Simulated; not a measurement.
# HfN/SiC/Hf, plane by plane

A film of SiC between HfN and Hf, with empty space beyond the electrodes. The atoms were relaxed with PBE.

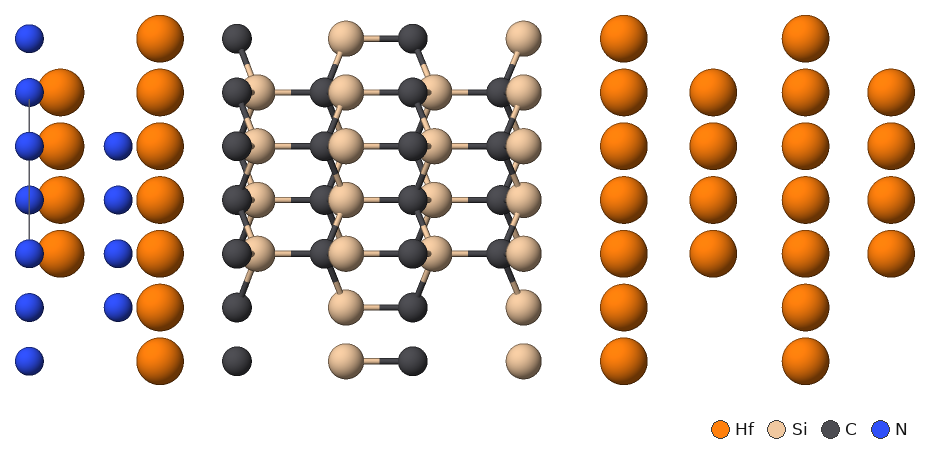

SiC has the wurtzite structure here. Left to right the picture shows four planes of HfN, eight planes that each hold Si or C, and four planes of Hf. From its first to its last plane the SiC film measures 8.24 Å. Next to it the electrodes' nearest planes stand 2.21 Å away on the left and 2.88 Å on the right. To share one net in the plane, the materials are stretched (+) or compressed (−) along the interface: HfN by −3.5 % and Hf by −3.4 %.

| plane | atoms | distance to the next (Å) |
| --- | --- | --- |
| 1 | 1 N | 0.89 |
| 2 | 1 Hf | 1.66 |
| 3 | 1 N | 1.20 |
| 4 | 1 Hf | 2.21 |
| 5 | 1 C | 0.59 |
| 6 | 1 Si | 1.93 |
| 7 | 1 C | 0.62 |
| 8 | 1 Si | 1.92 |
| 9 | 1 C | 0.62 |
| 10 | 1 Si | 1.92 |
| 11 | 1 C | 0.65 |
| 12 | 1 Si | 2.88 |
| 13 | 1 Hf | 2.57 |
| 14 | 1 Hf | 2.65 |
| 15 | 1 Hf | 2.46 |
| 16 | 1 Hf |  |

Run time: 66 s on 4 threads of Arm Neoverse V2, shared host (relaxation of atoms, PBE, Hf3Si2C2N, 16 atoms, k-mesh 8×8×1, cutoff 420 eV).
